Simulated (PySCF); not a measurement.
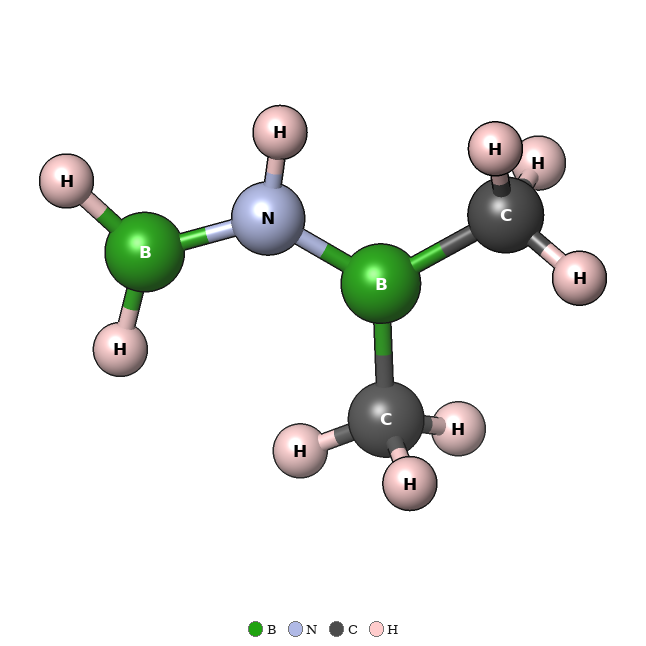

The computed structure is the end point of a GFN2-xTB optimisation. No frequency run is at hand to confirm it as a minimum. Method: ωB97X-D/def2-SVPD, gas phase (PySCF 2.14.0). Excitations: vertical, linear response.

What does the calculation give?

The species is C2H9B2N (`BNB(C)C`).
- dipole moment: 1.11 D
- HOMO energy (Kohn–Sham orbital): −10.54 eV
- LUMO energy (Kohn–Sham orbital): 1.05 eV
- HOMO–LUMO gap: 11.59 eV
- mean static polarisability: 61.2 bohr³
- lowest vertical singlet excitation: 6.59 eV
- its oscillator strength: 0.000
- brightest of the 8 lowest singlets: 7.42 eV
- its oscillator strength: 0.36

The geometry is semi-empirical. Around B such bond lengths and angles can be off by a tenth of an ångström or more and by several degrees, and values that hang on the shape move with them.

Timing: the TDDFT wB97X-D/def2-SVPD run behind this (14 atoms in its input) took 18 s of wall time on one thread (processor not recorded).
